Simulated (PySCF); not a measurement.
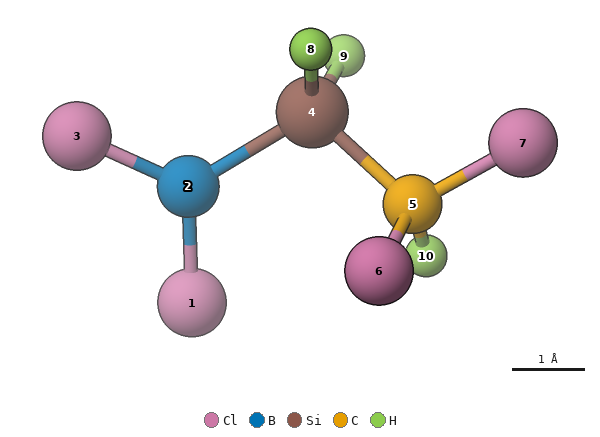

**Figure 1.** The input geometry (ball-and-stick view, seen at a tilt; atoms are numbered from 1 in the order of the input).

**CH3BCl4Si: geometry relaxation**

CH3BCl4Si, SMILES ClB(Cl)[SiH2]C(Cl)Cl, computed with PBE0-D3(BJ)/def2-SVP geometry optimisation, gas phase (PySCF 2.14.0).

It belongs to a series of runs on one base structure; here: H on Si replaced by CHCl2.

Input file:
```
{"job": {"xc": "PBE0", "basis": "def2-SVP", "d3": "d3bj", "grid": 1, "shake": 0.01, "kind": "geom"}, "charge": 0, "multiplicity": 1}
Cl    -2.266500    -1.302000    -0.736160
B     -1.816050     0.253360    -0.135030
Cl    -3.069450     1.305430     0.411750
Si     0.139720     0.818030    -0.106920
C      1.201860    -0.778280     0.004760
Cl     0.755270    -1.607030     1.519980
Cl     2.930800    -0.345200     0.054960
H      0.522900     1.629700     1.044600
H      0.572500     1.501680    -1.299380
H      1.079400    -1.496630    -0.779620
```

The first line tells a small driver script what to run in PySCF; the rest is the geometry in Å.

Run as:
```bash
OMP_NUM_THREADS=1 python <driver script> task.json out
```

What the program printed:
```
step   0  E = -2193.61247977  max force = 0.021461
step   1  E = -2193.61578452  max force = 0.005498
step   2  E = -2193.61599943  max force = 0.001287
step   3  E = -2193.61601898  max force = 0.000365
step   4  E = -2193.61602755  max force = 0.000579
step   5  E = -2193.61603594  max force = 0.000394
optimisation converged
```

Trajectory as extended XYZ (Å, eV, eV/Å), 6 frames, from step=0 to step=5:
```
10
Properties=species:S:1:pos:R:3:forces:R:3 step=0 energy=-59691.23596
Cl   -2.2665   -1.3020   -0.7362   -0.0427  -0.5160  -0.2290
B    -1.8160    0.2534   -0.1350    0.5345   0.2218   0.0159
Cl   -3.0694    1.3054    0.4118   -0.3472   0.4220   0.2011
Si    0.1397    0.8180   -0.1069   -0.2034  -1.1036   0.3378
C     1.2019   -0.7783    0.0048    0.2348   0.7718   0.9675
Cl    0.7553   -1.6070    1.5200   -0.2140  -0.1582   0.1554
Cl    2.9308   -0.3452    0.0550    0.0751   0.0736  -0.1808
H     0.5229    1.6297    1.0446    0.0293   0.3092   0.5147
H     0.5725    1.5017   -1.2994    0.1263   0.5454  -0.9875
H     1.0794   -1.4966   -0.7796   -0.1925  -0.5660  -0.7949
10
Properties=species:S:1:pos:R:3:forces:R:3 step=1 energy=-59691.32589
Cl   -2.6087   -1.4692   -0.5072    0.0199   0.1146   0.0325
B    -2.1587    0.0904    0.1570   -0.1135  -0.1060   0.0407
Cl   -3.4220    1.1892    0.6650    0.1050  -0.0782  -0.0518
Si   -0.2096    0.6078    0.2705    0.0469   0.2121   0.0189
C     0.8580   -0.9578    0.4734   -0.0713  -0.2827  -0.2485
Cl    0.3569   -1.7828    1.9839    0.0339   0.0859  -0.0735
Cl    2.5872   -0.5428    0.4719    0.0015   0.0084   0.0456
H     0.0872    1.4753    1.4483   -0.0347   0.0081  -0.0557
H     0.1746    1.3235   -0.9965    0.0041  -0.1153   0.1183
H     0.7066   -1.6904   -0.3398    0.0083   0.1532   0.1735
10
Properties=species:S:1:pos:R:3:forces:R:3 step=2 energy=-59691.33174
Cl   -2.5970   -1.4712   -0.5009    0.0109   0.0196   0.0076
B    -2.1528    0.0840    0.1675   -0.0318  -0.0440  -0.0090
Cl   -3.4187    1.1792    0.6615    0.0167  -0.0033   0.0048
Si   -0.2067    0.6155    0.2760    0.0123   0.0662   0.0227
C     0.8519   -0.9582    0.4645   -0.0255  -0.0426  -0.0422
Cl    0.3484   -1.7727    1.9750   -0.0006  -0.0008   0.0153
Cl    2.5833   -0.5524    0.4710    0.0177  -0.0029   0.0043
H     0.0874    1.4903    1.4458   -0.0081   0.0073  -0.0142
H     0.1840    1.3130   -0.9896    0.0060  -0.0198   0.0024
H     0.6917   -1.6840   -0.3444    0.0023   0.0203   0.0084
10
Properties=species:S:1:pos:R:3:forces:R:3 step=3 energy=-59691.33227
Cl   -2.5852   -1.4752   -0.4978   -0.0104   0.0072   0.0006
B    -2.1502    0.0816    0.1701    0.0173  -0.0086  -0.0024
Cl   -3.4160    1.1739    0.6683   -0.0116  -0.0057   0.0051
Si   -0.2053    0.6216    0.2766    0.0043   0.0049   0.0052
C     0.8471   -0.9578    0.4623   -0.0039   0.0188   0.0149
Cl    0.3410   -1.7698    1.9738   -0.0011  -0.0069   0.0092
Cl    2.5817   -0.5623    0.4693    0.0051  -0.0064  -0.0021
H     0.0879    1.5010    1.4424    0.0002   0.0049  -0.0030
H     0.1884    1.3107   -0.9914    0.0037  -0.0007  -0.0128
H     0.6821   -1.6804   -0.3471   -0.0035  -0.0075  -0.0146
10
Properties=species:S:1:pos:R:3:forces:R:3 step=4 energy=-59691.33250
Cl   -2.5838   -1.4737   -0.4977    0.0065  -0.0148  -0.0098
B    -2.1471    0.0810    0.1724    0.0070   0.0082   0.0004
Cl   -3.4174    1.1650    0.6766   -0.0090   0.0153   0.0141
Si   -0.2025    0.6263    0.2756   -0.0024  -0.0218  -0.0078
C     0.8447   -0.9571    0.4622    0.0090   0.0273   0.0298
Cl    0.3367   -1.7665    1.9750   -0.0007  -0.0028  -0.0014
Cl    2.5820   -0.5716    0.4675   -0.0062  -0.0049  -0.0038
H     0.0915    1.5096    1.4379    0.0020   0.0029   0.0002
H     0.1924    1.3088   -0.9956   -0.0008   0.0020  -0.0096
H     0.6750   -1.6784   -0.3474   -0.0053  -0.0114  -0.0121
10
Properties=species:S:1:pos:R:3:forces:R:3 step=5 energy=-59691.33273
Cl   -2.5799   -1.4719   -0.5015    0.0012  -0.0089  -0.0085
B    -2.1453    0.0812    0.1741    0.0037   0.0194   0.0060
Cl   -3.4154    1.1609    0.6894   -0.0030   0.0018   0.0066
Si   -0.2010    0.6286    0.2730   -0.0029  -0.0202  -0.0108
C     0.8422   -0.9567    0.4632    0.0142   0.0102   0.0181
Cl    0.3328   -1.7626    1.9777   -0.0007   0.0025  -0.0052
Cl    2.5813   -0.5793    0.4656   -0.0092  -0.0018  -0.0027
H     0.0947    1.5155    1.4321    0.0024   0.0029  -0.0004
H     0.1935    1.3060   -1.0016   -0.0022  -0.0014  -0.0024
H     0.6685   -1.6785   -0.3456   -0.0035  -0.0044  -0.0006
```

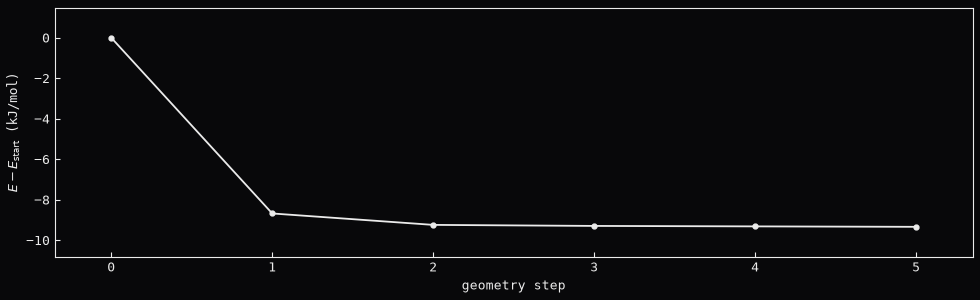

**Figure 2.** Progress of the relaxation, step by step (steps are counted from 0).

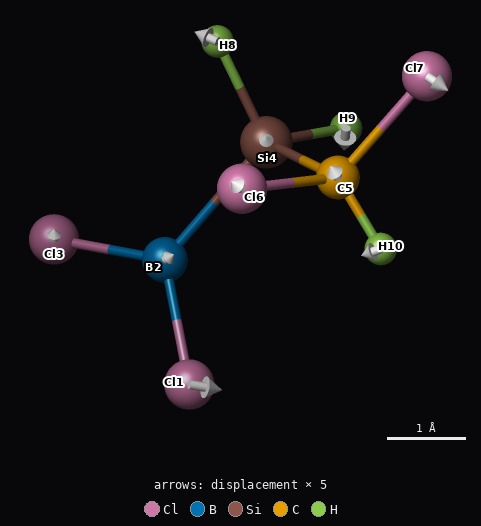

**Figure 3.** The starting structure with the displacements as white arrows, magnified 5 times (ball-and-stick view, seen at a tilt). The two geometries are laid on each other by the best rigid fit. The atom that moves furthest after the best rigid fit is Cl1 (0.094 Å). Largest moves by element: Cl 0.094 Å, H 0.084 Å, C 0.048 Å, Si 0.034 Å, B 0.033 Å. Distances before and after: Si4–H9 1.441 → 1.496 Å, Si4–H8 1.460 → 1.489 Å, C5–H10 1.071 → 1.098 Å, Cl1–B2 1.727 → 1.749 Å. Among the angles that change: B2–Si4–H9 114.1° → 109.5°, Si4–C5–H10 116.9° → 112.7°, Cl6–C5–Cl7 109.4° → 111.9°. After 5 geometry steps the energy has fallen by 9.34 kJ/mol. The largest force component goes from 1.1 to 0.02 eV/Å. (Atoms are counted from 1 in the order of the input.)

Summary:

| quantity | value |
| --- | --- |
| outcome | converged |
| total energy | −2193.616036 hartree |
| dipole moment | 1.41 D |
| point group | C1 |
| hardware | 1 CPU thread, shared host |
| wall time | 74 s |
| peak memory | 0.51 GiB |

Hardware: one thread of Arm Neoverse V1. The machine was shared with other jobs.
